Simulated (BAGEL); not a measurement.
# One shape, several levels: singlet [BNH3]+

We compute a comparison of 6 runs (HF/STO-3G, HF/3-21G, HF/def2-TZVPP, B3LYP/def2-TZVPP, RI-MP2/def2-TZVPP, FCI/STO-3G) of singlet [BNH3]+. 

The results are computed with BAGEL 1.2.2.

17 further runs of the same task are left out: 17 set aside as unsound or not needed.

## 1. The molecule

[BNH3]+ has 5 atoms, charge +1, and is taken as a singlet. As SMILES of the parent species, `B[NH]`. The coordinates come from a PBE0-D4/def2-TZVP relaxation. That shape belongs to the parent species and isn't relaxed for this state.

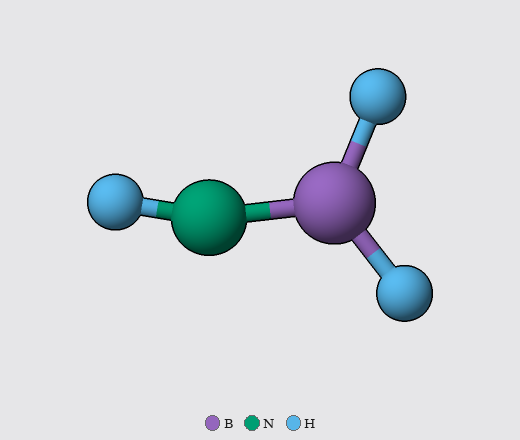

The structure, seen from a chosen angle (boron purple, nitrogen teal, hydrogen blue).

## 2. The energy at HF/STO-3G (density fitting with qzvpp-jkfit) (run 1)

job.json reads:

```json
{ "bagel" : [

{
  "title" : "molecule",
  "basis" : "sto-3g",
  "df_basis" : "qzvpp-jkfit",
  "angstrom" : true,
  "geometry" : [
    { "atom" : "B", "xyz" : [      -0.310800,      -0.370100,      -0.091600 ] },
    { "atom" : "N", "xyz" : [       0.531200,       0.655200,      -0.019800 ] },
    { "atom" : "H", "xyz" : [      -0.414800,      -1.107400,       0.862500 ] },
    { "atom" : "H", "xyz" : [      -0.964100,      -0.573100,      -1.081900 ] },
    { "atom" : "H", "xyz" : [       1.208400,       1.321700,       0.289300 ] }
  ]
},

{
  "title" : "hf",
  "charge" : 1
},

{
  "title" : "print",
  "file" : "orbitals.molden",
  "orbitals" : true
}

]}
```

The run is started by

```sh
BAGEL_NUM_THREADS=1 BAGEL job.json > job.out
```

Output:

```text
* using 1 threads per process

  ===============================================================
  ===============================================================

  *** Geometry ***

  { "atom" : "B", "xyz" : [     -0.587327,     -0.699388,     -0.173099 ] },
  { "atom" : "N", "xyz" : [      1.003823,      1.238149,     -0.037417 ] },
  { "atom" : "H", "xyz" : [     -0.783858,     -2.092683,      1.629889 ] },
  { "atom" : "H", "xyz" : [     -1.821885,     -1.083002,     -2.044495 ] },
  { "atom" : "H", "xyz" : [      2.283545,      2.497651,      0.546698 ] },

  Number of auxiliary basis functions:      206

  Since a DF basis is specified, we compute 2- and 3-index integrals:
    o Being stored without compression. Storage requirement is 0.000 GB

  Number of basis functions:       13
  Number of electrons      :       15

    * METHOD: MOLECULE                             0.03

  *** RHF ***

  === Nuclear Repulsion ===
    27.1481358065

      * DIIS with orbital gradients will be used.

  === RHF iteration (sto-3g) ===
      0        -79.43142766          0.02279149           0.00
      1        -79.46643643          0.00916813           0.00
      2        -79.47117668          0.00451672           0.00
      3        -79.47270698          0.00178879           0.00
      4        -79.47307105          0.00031632           0.00
      5        -79.47308260          0.00002354           0.00
      6        -79.47308265          0.00000498           0.00
      7        -79.47308265          0.00000095           0.00
      8        -79.47308265          0.00000019           0.00
      9        -79.47308265          0.00000006           0.00
     10        -79.47308265          0.00000005           0.00
     11        -79.47308265          0.00000003           0.00
     12        -79.47308265          0.00000002           0.00
     13        -79.47308265          0.00000001           0.00
    * SCF iteration converged.

    * Permanent dipole moment:
           (   -0.345770,    -0.332966,    -0.170200) a.u.

    * METHOD: HF                                   0.04

    * METHOD: PRINT                                0.00

  ===============================================================
```

Wall time 0.2 s (1 thread of Arm Neoverse V1, shared host).

## 3. The energy at HF/3-21G (density fitting with qzvpp-jkfit) (run 2)

calc.json reads:

```json
{ "bagel": [

{
  "title": "molecule",
  "basis": "3-21g",
  "df_basis": "qzvpp-jkfit",
  "angstrom": "true",
  "geometry": [
    { "atom": "B", "xyz": [      -0.310800,      -0.370100,      -0.091600 ] },
    { "atom": "N", "xyz": [       0.531200,       0.655200,      -0.019800 ] },
    { "atom": "H", "xyz": [      -0.414800,      -1.107400,       0.862500 ] },
    { "atom": "H", "xyz": [      -0.964100,      -0.573100,      -1.081900 ] },
    { "atom": "H", "xyz": [       1.208400,       1.321700,       0.289300 ] }
  ]
},

{ "title": "hf", "charge": 1 },

{ "title": "print", "file": "orbitals.molden", "orbitals": "true" }

]}
```

The run is started by

```sh
BAGEL_NUM_THREADS=1 BAGEL calc.json > calc.out
```

Output:

```text
* using 1 threads per process

  ===============================================================
  ===============================================================

  *** Geometry ***

  { "atom" : "B", "xyz" : [     -0.587327,     -0.699388,     -0.173099 ] },
  { "atom" : "N", "xyz" : [      1.003823,      1.238149,     -0.037417 ] },
  { "atom" : "H", "xyz" : [     -0.783858,     -2.092683,      1.629889 ] },
  { "atom" : "H", "xyz" : [     -1.821885,     -1.083002,     -2.044495 ] },
  { "atom" : "H", "xyz" : [      2.283545,      2.497651,      0.546698 ] },

  Number of auxiliary basis functions:      206

  Since a DF basis is specified, we compute 2- and 3-index integrals:
    o Being stored without compression. Storage requirement is 0.001 GB

  Number of basis functions:       24
  Number of electrons      :       15

    * METHOD: MOLECULE                             0.03

  *** RHF ***

  === Nuclear Repulsion ===
    27.1481358065

      * DIIS with orbital gradients will be used.

  === RHF iteration (3-21g) ===
      0        -79.91718994          0.03794021           0.00
      1        -79.97023660          0.02805502           0.00
      2        -80.00042449          0.00687343           0.00
      3        -80.00621330          0.00272150           0.00
      4        -80.00752431          0.00054063           0.00
      5        -80.00756805          0.00007842           0.00
      6        -80.00756870          0.00001839           0.00
      7        -80.00756873          0.00000598           0.00
      8        -80.00756874          0.00000303           0.00
      9        -80.00756874          0.00000096           0.00
     10        -80.00756874          0.00000032           0.00
     11        -80.00756874          0.00000014           0.00
     12        -80.00756874          0.00000011           0.00
     13        -80.00756874          0.00000008           0.00
     14        -80.00756874          0.00000004           0.00
     15        -80.00756874          0.00000002           0.00
     16        -80.00756874          0.00000001           0.00
    * SCF iteration converged.

    * Permanent dipole moment:
           (   -0.280874,    -0.246031,    -0.177419) a.u.

    * METHOD: HF                                   0.06

    * METHOD: PRINT                                0.00

  ===============================================================
```

Run time: 0.2 s. Hardware: 1 thread of Arm Neoverse V1, shared host.

Runs 3 to 4 aren't shown in full; the table further down has their settings and results.

## 4. A single-point energy at RI-MP2/def2-TZVPP (density fitting with qzvpp-jkfit) (run 5)

Edit calc.json of step 3 so:

```diff
@@ -4,5 +4,5 @@
   "title": "molecule",
-  "basis": "3-21g",
+  "basis": "tzvpp",
   "df_basis": "qzvpp-jkfit",
-  "angstrom": "true",
+  "angstrom": true,
   "geometry": [
@@ -16,5 +16,12 @@
 
-{ "title": "hf", "charge": 1 },
+{
+  "title": "hf",
+  "charge": 1
+},
 
-{ "title": "print", "file": "orbitals.molden", "orbitals": "true" }
+{
+  "title": "mp2",
+  "charge": 1,
+  "ncore": 2
+}
```

The run is started by

```sh
BAGEL_NUM_THREADS=1 BAGEL calc.json > calc.out
```

Output:

```text
* using 1 threads per process

  ===============================================================
  ===============================================================

  *** Geometry ***

  { "atom" : "B", "xyz" : [     -0.587327,     -0.699388,     -0.173099 ] },
  { "atom" : "N", "xyz" : [      1.003823,      1.238149,     -0.037417 ] },
  { "atom" : "H", "xyz" : [     -0.783858,     -2.092683,      1.629889 ] },
  { "atom" : "H", "xyz" : [     -1.821885,     -1.083002,     -2.044495 ] },
  { "atom" : "H", "xyz" : [      2.283545,      2.497651,      0.546698 ] },

  Number of auxiliary basis functions:      206

  Since a DF basis is specified, we compute 2- and 3-index integrals:
    o Being stored without compression. Storage requirement is 0.018 GB

  Number of basis functions:      104
  Number of electrons      :       15

    * METHOD: MOLECULE                             0.07

  *** RHF ***

  === Nuclear Repulsion ===
    27.1481358065

      * DIIS with orbital gradients will be used.

  === RHF iteration (tzvpp) ===
      0        -80.28765351          0.02341831           0.01
      1        -80.35463723          0.02243186           0.01
      2        -80.47024756          0.00365050           0.01
      3        -80.48176082          0.00154921           0.01
      4        -80.48462701          0.00032940           0.01
      5        -80.48470676          0.00005797           0.01
      6        -80.48470814          0.00001236           0.01
      7        -80.48470823          0.00000430           0.01
      8        -80.48470824          0.00000199           0.01
      9        -80.48470824          0.00000085           0.01
     10        -80.48470825          0.00000022           0.01
     11        -80.48470825          0.00000010           0.01
     12        -80.48470825          0.00000008           0.01
     13        -80.48470825          0.00000006           0.01
     14        -80.48470825          0.00000003           0.01
     15        -80.48470825          0.00000001           0.01
    * SCF iteration converged.

    * Permanent dipole moment:
           (   -0.261530,    -0.233844,    -0.157400) a.u.

    * METHOD: HF                                   0.26

  *** RHF ***

  === Nuclear Repulsion ===
    27.1481358065

      * DIIS with orbital gradients will be used.

  === RHF iteration (tzvpp) ===
      0        -80.48470825          0.00000001           0.01
    * SCF iteration converged.

    * Permanent dipole moment:
           (   -0.261530,    -0.233844,    -0.157400) a.u.

  === DF-MP2 calculation ===

    * freezing 2 orbitals
    * 3-index integral transformation done
    * assembly done

      MP2 correlation energy:   -0.2740902277      0.01

      MP2 total energy:        -80.7587984731

    * METHOD: MP2                                  0.04

  ===============================================================
```

It took 0.5 s on 1 thread of Arm Neoverse V1, shared host.

## 5. A single-point energy at FCI/STO-3G (density fitting with qzvpp-jkfit) (run 6)

Edit job.json of step 2 so:

```diff
@@ -22,5 +22,6 @@
 {
-  "title" : "print",
-  "file" : "orbitals.molden",
-  "orbitals" : true
+  "title" : "fci",
+  "nstate" : 1,
+  "charge" : 1,
+  "ncore" : 2
 }
```

The run is started by

```sh
BAGEL_NUM_THREADS=1 BAGEL job.json > job.out
```

Output:

```text
* using 1 threads per process

  ===============================================================
  ===============================================================

  *** Geometry ***

  { "atom" : "B", "xyz" : [     -0.587327,     -0.699388,     -0.173099 ] },
  { "atom" : "N", "xyz" : [      1.003823,      1.238149,     -0.037417 ] },
  { "atom" : "H", "xyz" : [     -0.783858,     -2.092683,      1.629889 ] },
  { "atom" : "H", "xyz" : [     -1.821885,     -1.083002,     -2.044495 ] },
  { "atom" : "H", "xyz" : [      2.283545,      2.497651,      0.546698 ] },

  Number of auxiliary basis functions:      206

  Since a DF basis is specified, we compute 2- and 3-index integrals:
    o Being stored without compression. Storage requirement is 0.000 GB

[... 18 lines left out ...]
    * SCF iteration converged.
[... 1 line left out ...]
    * Permanent dipole moment:
[... 35 lines left out ...]
     * ci vector, state   0, <S^2> = 0.0000
       22222......    -0.8885109805
       2222ba.....     0.1575045302
       2222ab.....     0.1575045302
       2222.2.....     0.1502315757
       222abab....     0.1130261054
       222baba....     0.1130261054
       222b2.a....    -0.1057490873
       222a2.b....    -0.1057490873
       222bbaa....     0.0795319095
       222aabb....     0.0795319095
       222.22.....     0.0647512138
       222.2.2....     0.0628610502
       22.222.....     0.0591511903
       22.22...2..     0.0503355604

    * METHOD: FCI                                  5.73

  ===============================================================
```

Run time: 6 s. Hardware: 1 thread of Arm Neoverse V1, shared host; peak memory 0.33 GiB.

## 6. All runs side by side

```csv
run,level,frozen core orbitals,number of roots,energy (Eh),HOMO energy (eV),LUMO energy (eV),HOMO–LUMO gap (eV),wall time
1,HF/STO-3G (density fitting with qzvpp-jkfit),–,–,-79.473083,-21.45,-7.26,14.20,0.2 s
2,HF/3-21G (density fitting with qzvpp-jkfit),–,–,-80.007569,-21.84,-8.66,13.18,0.2 s
3,HF/def2-TZVPP (density fitting with qzvpp-jkfit),–,–,-80.484708,-21.64,-8.66,12.98,0.48 s
4,B3LYP/def2-TZVPP (density fitting with qzvpp-jkfit),–,–,-81.005366,-17.19,-13.44,3.75,4.2 s
5,RI-MP2/def2-TZVPP (density fitting with qzvpp-jkfit),2,–,-80.758798,–,–,–,0.5 s
6,FCI/STO-3G (density fitting with qzvpp-jkfit),2,1,-79.615114,–,–,–,6 s
```

## 7. Results

```
           quantity         value
run 6: total energy  -79.61511 Eh
```

Against full CI in this basis: HF +142.0 mEh. Over runs 1, 2, 3, 4 the HOMO–LUMO gap runs from 3.75 eV (B3LYP/def2-TZVPP) to 14.20 eV (HF/STO-3G). The two ends differ in method and basis. In runs 1, 6 the basis is minimal, so the values are rough. All runs together took 12 s, the longest 6 s.
